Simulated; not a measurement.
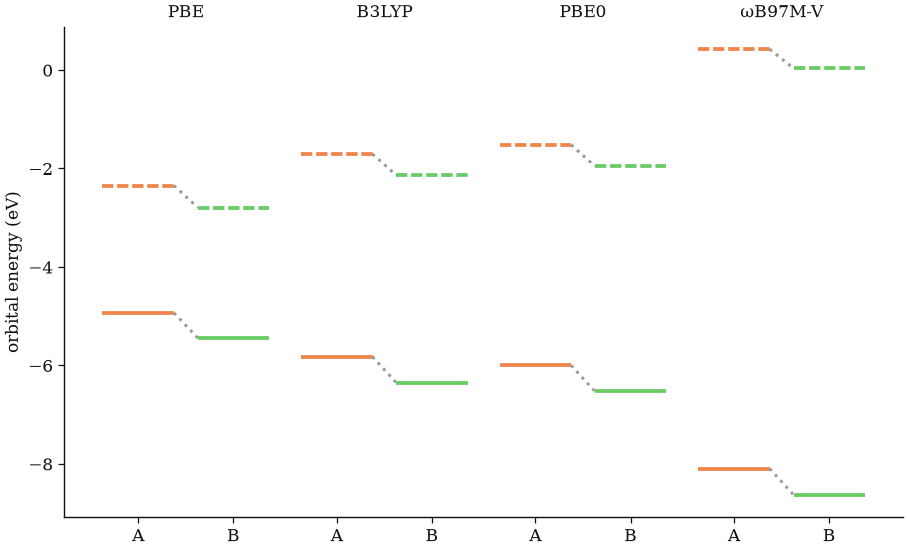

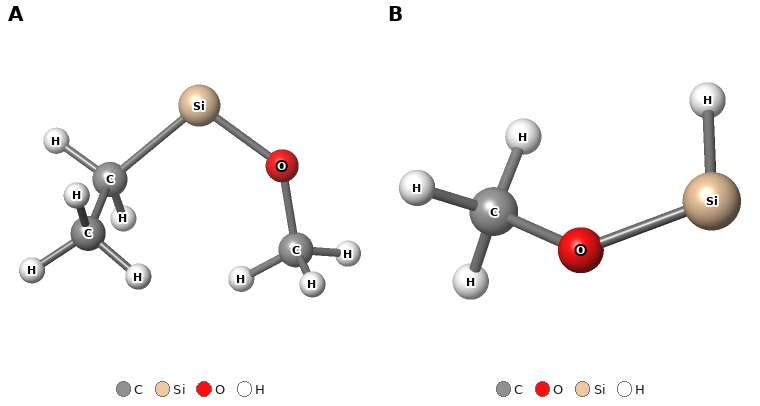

One change: A, C₃H₈OSi (SMILES CC[Si]OC), becomes B, CH₄OSi (SMILES CO[SiH]). C₂H₅ on Si is replaced by H. HOMO (solid) and LUMO (dashed) computed in def2-TZVPP at PBE0-D4/def2-TZVP geometries, both minima by their frequencies, gas phase. Empty levels above zero depend strongly on the basis.

What does the change do to HOMO and LUMO?

PBE: the HOMO falls by 0.51 eV, the LUMO falls by 0.45 eV, and the separation goes from 2.59 to 2.65 eV. B3LYP: the HOMO falls by 0.53 eV, the LUMO falls by 0.43 eV, and the separation goes from 4.12 to 4.22 eV. PBE0: the HOMO falls by 0.53 eV, the LUMO falls by 0.43 eV, and the separation goes from 4.48 to 4.58 eV. ωB97M-V: the HOMO falls by 0.53 eV, the LUMO falls by 0.39 eV, and the separation goes from 8.52 to 8.66 eV.

Do the functionals agree on the effect?

They agree on the direction for both levels; the HOMO shift lies between −0.53 and −0.51 eV and the LUMO shift between −0.45 and −0.39 eV, while the separations themselves differ by up to 6.0 eV between functionals.

Note: one conformer of each flexible molecule.
